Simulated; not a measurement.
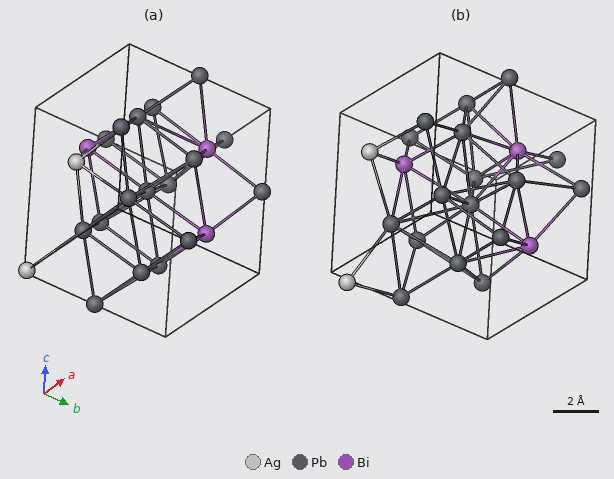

The structure of a crystal of Ag₂Bi₃Pb₁₁ (a generated structure, set up in P1) (coarse preliminary run) before (left) and after (right) a relaxation, at one scale.

Style: ball-and-stick. Shown: the cell of the calculation, reduced to other axes, from a free direction. Lengths and directions refer to the drawn axes.

Case: elements placed on the bcc lattice with unlike neighbours, relaxed further on a centred mesh.

Level of theory: DFT PBEsol, scalar-relativistic, plane waves, PAW. Set-up: plane-wave cutoff 420 eV; k-point mesh 3 × 3 × 3; occupations gaussian; smearing width 0.1 eV; no spin polarisation; cell and atoms relaxed; force threshold 0.04 eV/Å; at most 25 steps.

**What changed between the two?**

An Ag atom moves most relative to the cell: 0.95 Å along [−1 −2 2]. Largest moves by element: Ag 0.95 Å, Pb 0.82 Å, Bi 0.67 Å. Cell: a 6.577 → 6.536 Å (−0.6 %), b 8.197 → 8.689 Å (+6.0 %), c 8.596 → 8.252 Å (−4.0 %), α 89.7° → 91.5°, γ 89.5° → 83.1°. Volume +0.3 %. Among the contacts that change: Bi–Pb 3.513 → 4.678 Å, Pb–Pb 4.300 → 3.278 Å, Ag–Pb 4.381 → 3.363 Å, Ag–Pb 4.395 → 3.388 Å. The space group stays P1 (No. 1). Over 15 accepted moves (16 points after the start) the energy falls by 0.543 eV per cell of the calculation. Largest force component: 0.23 eV/Å at the start, 0.04 eV/Å at the end. Pressure: 0.38 GPa at the start and 0.08 GPa at the end. The SCF was repeated once at an unchanged geometry on a basis and grid sized afresh for the cell, which shifted the energy by 1.1 meV per cell of the calculation at most. The run took 9 min on 4 threads of Intel(R) Xeon(R) Platinum 8259CL CPU @ 2.50GHz (Skylake/Cascade Lake), on a shared host, peak memory 2.1 GiB.
